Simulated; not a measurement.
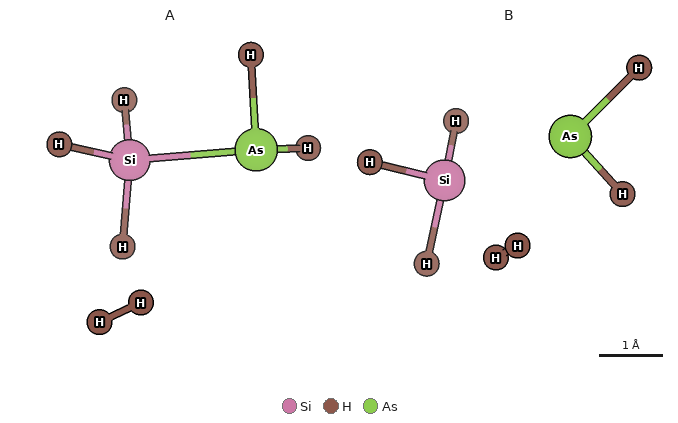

Two geometries of SiAsH7 (started from a transition state, displaced along its imaginary mode), drawn at one scale. One is the start of a relaxation, the other its converged end. A ball-and-stick model, seen at a tilt.

Method: RKS PBE0-D4/def2-TZVP. (force threshold 0.005 eV/Å; at most 200 steps)

Q: Which of the two is the end point?

A: Structure A is the relaxed one. An H atom moves most after the best rigid fit: 1.71 Å. By element the largest moves are H 1.71 Å, As 0.63 Å, Si 0.51 Å. Among the contacts that change: As–H 2.277 → 3.951 Å, H–Si 2.082 → 3.651 Å, As–H 1.969 → 3.390 Å, As–Si 2.662 → 2.366 Å. Among the angles between lasting bonds that change: H–Si–H 113.4° → 109.1°, H–Si–H 104.9° → 109.1°, H–Si–H 106.0° → 108.9°. Over 49 accepted moves (58 points after the start) the energy falls by 61.9 kcal/mol. The largest force component goes from 6.2 to 0.0047 eV/Å. The line search rejected the trial steps at points 10, 13, 14, 22, 24, 32, 34, 40 and more of the run, counted from 0. The forces were under the threshold at step 20 (counted from 0), but the run went on from there. The run took about 4 core-minutes on a shared host.
